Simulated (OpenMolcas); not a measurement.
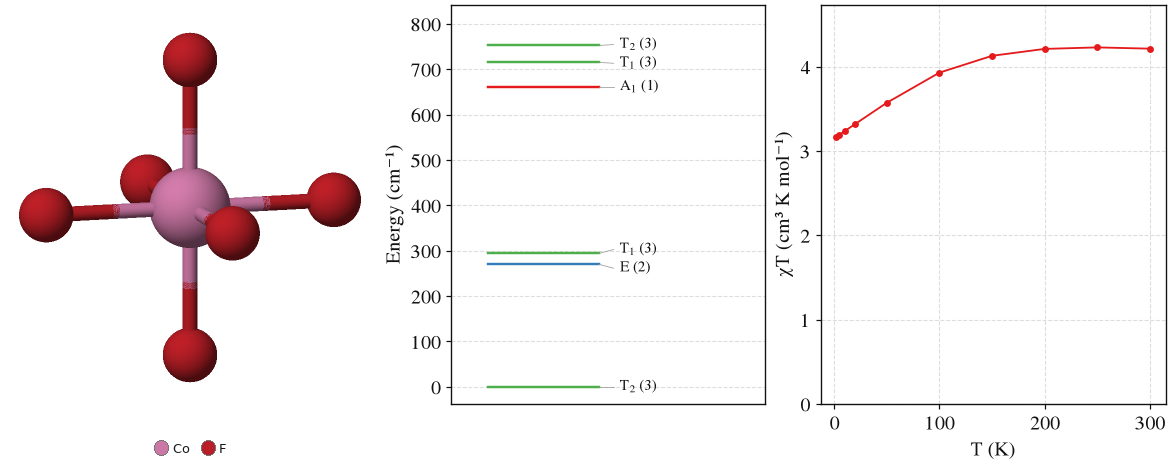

Co³⁺ (3d⁶) as a dopant in KZnF₃, a cluster with its 6 nearest F⁻ at 2.027 Å (octahedron) embedded in model potentials and point charges; the geometry was set, not optimised, and its levels and susceptibility. Labels give the representation in O, Td, D4 or D3 as the site allows (double group for half-integer spin) where it could be assigned and, in brackets, the degeneracy; spin-free states, where drawn, share the zero of the spin-orbit levels. The calculation used state-averaged CASSCF, active space 6 electrons in the shell 3d, basis ANO-RCC-VTZP on the metal and ANO-RCC-VDZP on the ligands, DKH2 scalar Hamiltonian, spin-orbit coupling by RASSI with atomic mean-field integrals (OpenMolcas). Powder susceptibility by Van Vleck's formula.

Q: Describe the ground state and the low levels.

A: The ground level is T₂, 3-fold degenerate, 100 % from states of spin multiplicity 5. The next level lies at 270 cm⁻¹ (E). χT is 3.17 cm³ K mol⁻¹ at 2 K and 4.21 at 300 K, an effective moment of 5.80 μB. The active orbitals hold 91 to 98 % metal character (Löwdin), and the Mulliken charge of the metal is +2.32.

Note: small active space favours high spin, ground spin may be wrong; the geometry is set by hand, with no relaxation and no charge compensation.

Time and hardware: the OpenMolcas run behind this (15 atoms in its input) took 44 s of wall time on one thread of Arm Neoverse V2. Command: `OMP_NUM_THREADS=1 MOLCAS_MEM=2457 MOLCAS_PROJECT=a pymolcas a.inp > a.log`. The host was shared with other jobs.
